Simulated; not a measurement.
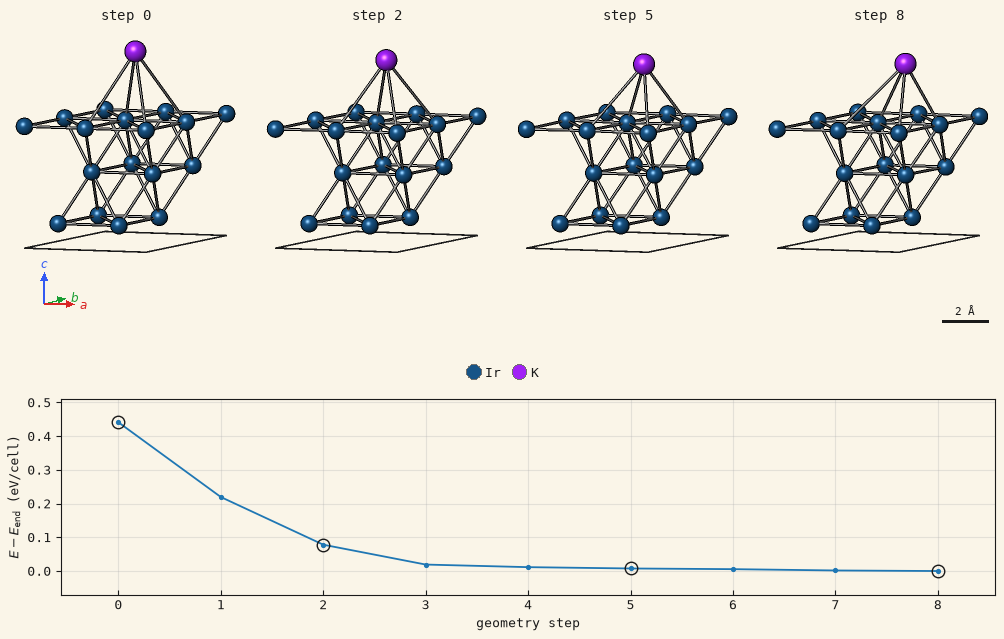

Frames of a constrained relaxation of a slab of composition KIr₁₂, marked on the history of the run. The picture is a ball-and-stick view of the cell of the calculation, outlined in the plane, without the vacuum, seen from a free direction.

It is K on Ir(111), set down by a guess. The run was meant to prepare an end point of a later path (adatom hop) calculation, from a guessed geometry; whether the relaxed structure still is that end point isn't judged here. 4 atoms are held fixed.

The calculation used DFT PBEsol, scalar-relativistic, plane waves, PAW. (plane-wave cutoff 420 eV; k-point mesh 4 × 4 × 1; occupations gaussian; smearing width 0.1 eV; no spin polarisation; atoms relaxed in a fixed cell; force threshold 0.03 eV/Å; at most 60 steps)

What happens along the run?

Answer. The energy falls by 0.441 eV per cell of the calculation in 8 geometry steps. The largest force component left free by the constraints goes from 0.88 to 0.015 eV/Å. The forces were under the threshold at step 5 (counted from 0), but the run went on from there. The largest move is that of the K atom, 1.06 Å at 54° to the normal (−c side). By element the largest moves are K 1.06 Å, Ir 0.12 Å. The lattice vectors keep their values. Some distances before and after: Ir–K 4.108 → 3.227 Å, Ir–K 3.637 → 3.226 Å, Ir–K 3.542 → 3.228 Å, Ir–K 4.033 → 4.197 Å. Among the angles between lasting bonds that change: Ir–K–Ir 70.6° → 77.7°. From step 0 to 2: the K atom moves most (0.39 Å), energy −0.363 eV per cell of the calculation. From step 2 to 5: the K atom moves most (0.44 Å), energy −70.5 meV per cell of the calculation. From step 5 to 8: the K atom moves most (0.49 Å), energy −7.6 meV per cell of the calculation.

Limits of the set-up: the periodic images lie only 5.4 Å apart, so the values are limited by the cell's size.

The PBEsol relaxation behind this (13 atoms in its input) took 39 s (wall time) on 4 threads of Intel Xeon 6975P-C (Granite Rapids), with a peak memory of 1.4 GiB. Launch command: `dft run input.yaml --threads 4 --pin off --max-ram 10240MiB --backend cpu --events-out ev --progress --plain --runs-dir out`. The host was shared, so the time is rough. The program was a development build.
